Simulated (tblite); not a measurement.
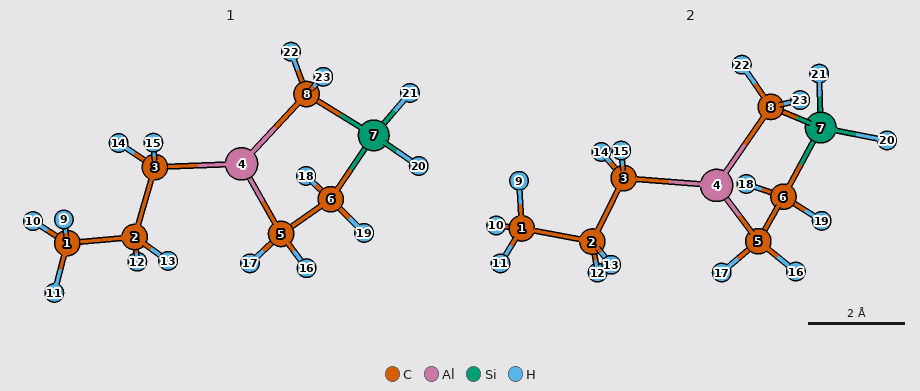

Two geometries of C₆H₁₅AlSi, drawn at one scale. One is the start of a relaxation, the other its converged end. The picture is a ball-and-stick view, seen from a free direction.

Method: tblite, GFN2-xTB geometry optimisation, gas phase. 

Which one is relaxed?

Structure 1 is the relaxed one. After 163 geometry steps the energy has fallen by 16.6 kcal/mol. H21 moves most after the best rigid fit: 1.17 Å. Largest moves by element: H 1.17 Å, Al 0.73 Å, C 0.44 Å, Si 0.36 Å. Among the contacts that change: Si7–C8 1.849 → 1.911 Å, C6–Si7 1.858 → 1.910 Å, C2–C3 1.494 → 1.539 Å, C5–C6 1.498 → 1.543 Å. Bond angles that change, for instance: C3–Al4–C8 120.3° → 130.2°, Al4–C5–H17 109.0° → 118.6°, Al4–C3–H15 104.6° → 112.2°. Among other motions, torsion angles change about C1–C2 by about 30°. Cost: 5.8 s on 1 thread of Intel(R) Xeon(R) Processor @ 2.50GHz, on a shared host.
